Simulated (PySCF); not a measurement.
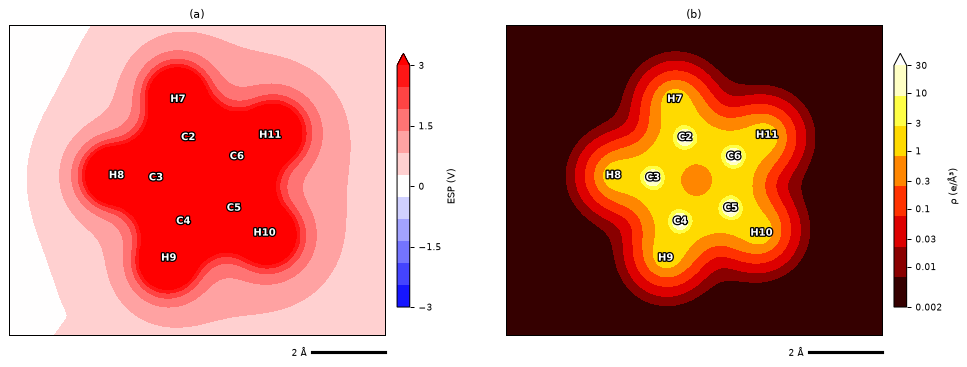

*C₈H₅NO₂RuS (RuCp(CO)2(NCS)). (a) molecular electrostatic potential; (b) electron density on the plane of atoms C6, C2 and H7.*

Geometry: PBE0-D3(BJ)/def2-SVP; core potentials replace the inner electrons of Ru.

Computed with PBE0/def2-SVPD, SCF density, gas phase, scalar-relativistic core potentials on the heavy atoms (PySCF 2.14.0).

Input file:

```
{"job": {"kind": "uv", "xc": "PBE0", "basis": "def2-SVPD", "ip": false, "nstates": 10}, "charge": 0, "multiplicity": 1}
Ru     0.015129     0.169782    -0.403986
C      1.200291    -0.547152     1.371533
C     -0.175856    -0.713799     1.684044
C     -0.814429     0.551882     1.661011
C      0.185022     1.533265     1.330436
C      1.422879     0.856870     1.156372
H      1.948462    -1.336050     1.327090
H     -0.677860    -1.668546     1.835202
H     -1.864305     0.745761     1.872177
H      0.030379     2.609253     1.264565
H      2.378894     1.326427     0.928102
C      1.287299     0.108254    -1.767564
O      2.100668     0.089310    -2.568502
C     -1.093176     1.257337    -1.443653
O     -1.773173     1.943312    -2.051874
N     -0.898447    -1.468280    -1.145691
C     -1.351113    -2.202439    -1.962017
S     -1.976994    -3.238246    -3.009516
```

Command:

```sh
OMP_NUM_THREADS=1 python probes_run.py task.json out
```

**What does the map show?**

The plane passes through C and H nuclei.
C–C (1.42 Å): ρ is about 2 e/Å³ halfway.
C–H (1.09 Å): ρ is about 2 e/Å³ halfway.
The potential has no marked negative region in this plane.

Timing: the TDDFT PBE0/def2-SVPD run behind this (18 atoms in its input) needed 5.3 min on one thread of AMD EPYC, with a peak memory of 1.6 GiB. The host was shared, so the time is rough.
